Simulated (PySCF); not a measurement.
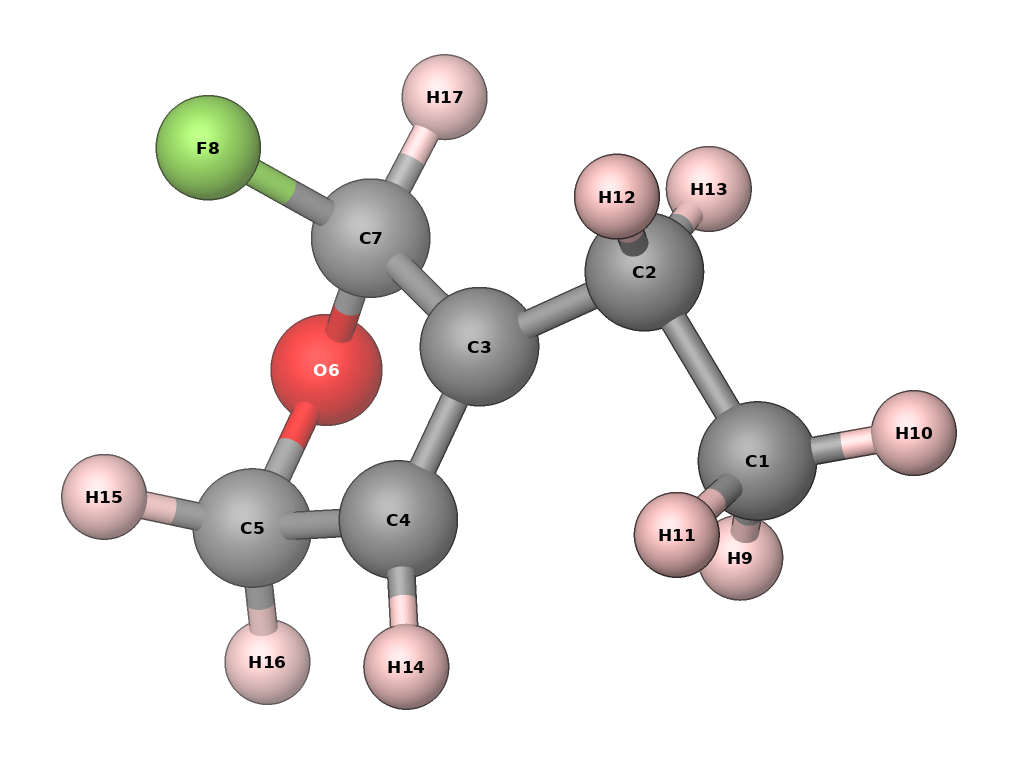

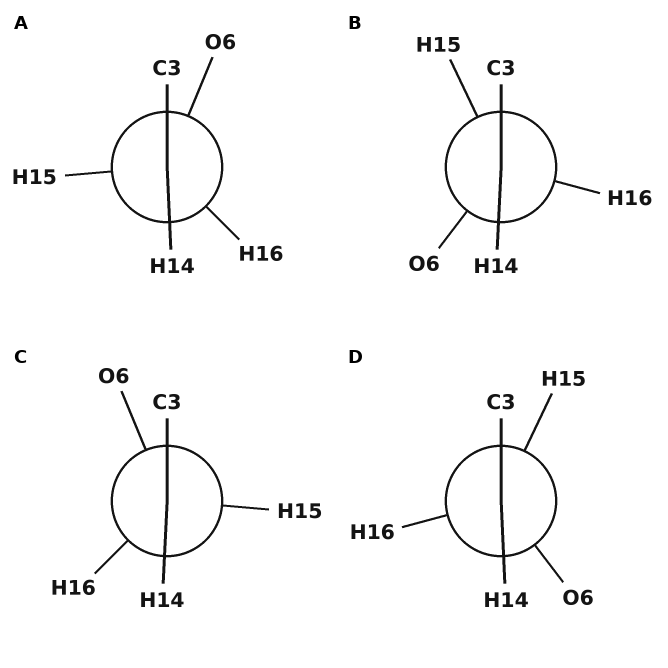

Distant atoms are faded towards the background colour. Bonds that would overlap in a projection are set slightly apart. Geometry: a frame of a GFN2-xTB molecular-dynamics simulation, not a minimum.

Which Newman projection shows the view along C4–C5, with C4 in front?

A. The torsion angle C3–C4–C5–O6 is 22°, synperiplanar.

Timing: the PBE0/pcSseg-1 NMR shielding run behind this (17 atoms in its input) needed 55 s (wall time) on one thread (processor not recorded).
